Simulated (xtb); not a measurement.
**C2H10AsB (SMILES [BH3-][AsH2+]CC) at GFN1-xTB**

What is the electronic atomisation energy of C2H10AsB at GFN1-xTB? 

Program for the calculation: xtb 6.7.1.

12 further runs of the same task are left out: 12 set aside as unsound or not needed.

### 1 The system as given

C2H10AsB: 14 atoms, total charge 0, spin state singlet. As SMILES, `[BH3-][AsH2+]CC`. The shape comes from GFN2-xTB, which is rough for such elements, and wasn't checked as a minimum. This is one conformer, not always the lowest.

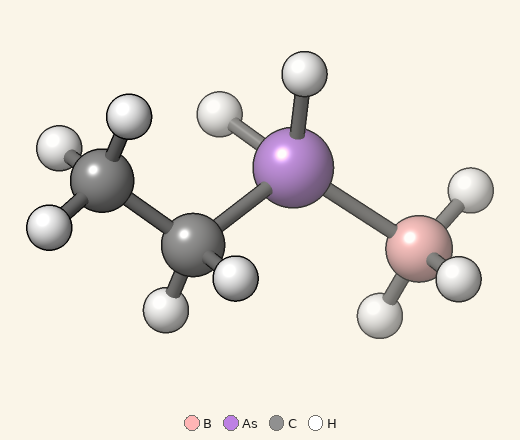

The structure, seen from a chosen angle (boron pink, arsenic purple, carbon grey, hydrogen white).

### 2 Energy and gradient at GFN1-xTB

File .CHRG:

```
0
```

File .UHF:

```
0
```

File start.xyz:

```xyz
14

B     -1.26323000     2.12742000    -0.68423000
As    -0.63690000     0.51177000     0.42358000
C      0.71967000    -0.64564000    -0.39720000
C      1.14877000    -1.81804000     0.47372000
H     -1.69314000     1.61551000    -1.67276000
H     -2.07358000     2.70698000    -0.04005000
H     -0.25000000     2.73167000    -0.86343000
H     -1.58555000    -0.54000000     0.89414000
H     -0.02366000     0.66459000     1.77705000
H      0.30908000    -1.00082000    -1.34998000
H      1.57984000    -0.01232000    -0.64502000
H      0.29551000    -2.45479000     0.70708000
H      1.89831000    -2.42332000    -0.03488000
H      1.57490000    -1.46300000     1.41199000
```

Command:

```
$ xtb --gfn 1 --grad -- start.xyz > out.txt
```

Standard output:

```text
* xtb version 6.7.1
[...]
          :  # basis functions                  42          :
[...]
          :  # electrons                        26          :
[...]
          :  Hamiltonian                  GFN1-xTB          :
[...]
          :  net charge                          0          :
          :  unpaired electrons                  0          :
[...]
   *** convergence criteria satisfied after 11 iterations ***
[...]
         ::                     SUMMARY                     ::
         :::::::::::::::::::::::::::::::::::::::::::::::::::::
         :: total energy             -13.344221220977 Eh    ::
         :: gradient norm              0.021417484419 Eh/a0 ::
         :: HOMO-LUMO gap              6.575334584495 eV    ::
         ::.................................................::
         :: SCC energy               -13.491322245272 Eh    ::
         :: -> electrostatic           0.009792500290 Eh    ::
         :: repulsion energy           0.151754804139 Eh    ::
         :: dispersion energy         -0.004653779844 Eh    ::
         :: halogen bond corr.         0.000000000000 Eh    ::
         :: add. restraining           0.000000000000 Eh    ::
         :: total charge               0.000000000000 e     ::
         :::::::::::::::::::::::::::::::::::::::::::::::::::::
[...]
        13        2.0000           -0.4341630             -11.8142 (HOMO)
        14                         -0.1925239              -5.2388 (LUMO)
[...]
          | TOTAL ENERGY              -13.344221220977 Eh   |
          | GRADIENT NORM               0.021417484419 Eh/α |
          | HOMO-LUMO GAP               6.575334584495 eV   |
           -------------------------------------------------
[...]
```

Standard error:

```text
normal termination of xtb
```

It took 0.056 s on 1 thread of Intel Xeon Platinum 8488C (Sapphire Rapids), shared host.

### 3 The As atom: the energy at GFN1-xTB

File struc.tmol:

```
$coord
      0.000000000000      0.000000000000      0.000000000000  as
$end
```

Run the same way, it converges to -2.19940 Eh (log not shown).

### 4 The B atom: the energy at GFN1-xTB

File coord:

```
$coord angs
     0.0000000     0.0000000     0.0000000  B
$end
```

Run the same way, it converges to -1.19987 Eh (log not shown).

### 5 The C atom: the energy at GFN1-xTB

File start.xyz:

```xyz
1
C
C      0.00000000     0.00000000     0.00000000
```

Run the same way, it converges to -1.73932 Eh (log not shown).

### 6 The H atom: the energy at GFN1-xTB

File xcontrol:

```
$chrg 0
$spin 1
$end
```

File input.xyz:

```xyz
1

H      0.000000     0.000000     0.000000
```

Run the same way, it converges to -0.40143 Eh (log not shown).

### 7 What came out

Level: GFN1-xTB.

| quantity | value |
| --- | --- |
| molecule: total energy | -13.34422 Eh |
| molecule: dipole moment | 4.59 D |
| molecule: HOMO energy | -11.81 eV |
| molecule: LUMO energy | -5.24 eV |
| molecule: HOMO–LUMO gap | 6.58 eV |
| molecule: dispersion energy | -12.22 kJ/mol |
| molecule: largest force on an atom | 0.620 eV/Å |
| As atom: total energy | -2.19940 Eh |
| As atom: dipole moment | 0.00 D |
| As atom: HOMO energy (partly filled) | -8.27 eV |
| As atom: LUMO energy | -1.25 eV |
| B atom: total energy | -1.19987 Eh |
| B atom: dipole moment | 0.00 D |
| B atom: HOMO energy (partly filled) | -7.60 eV |
| B atom: LUMO energy | -7.60 eV |
| C atom: total energy | -1.73932 Eh |
| C atom: dipole moment | 0.00 D |
| C atom: HOMO energy (partly filled) | -10.05 eV |
| C atom: LUMO energy | -10.05 eV |
| H atom: total energy | -0.40143 Eh |
| H atom: dipole moment | 0.00 D |
| H atom: HOMO energy (partly filled) | -10.92 eV |
| electronic atomisation energy | 66.723 eV |

What this shows: The method runs without spin polarisation, so open shells lack the exchange term that lowers high spin: such energies come out too high. The largest force (molecule) is 0.62 eV/Å: the shape isn't a stationary point for this species at this level. Taking the molecule apart into free atoms costs 66.72 eV (6438 kJ/mol), before zero-point energy and without spin-orbit coupling. Tight-binding and semi-empirical models aren't fitted to free atoms, so this value can be far from the true one. Mulliken charges (molecule) run from -0.08 on C4 to +0.13 on As2.
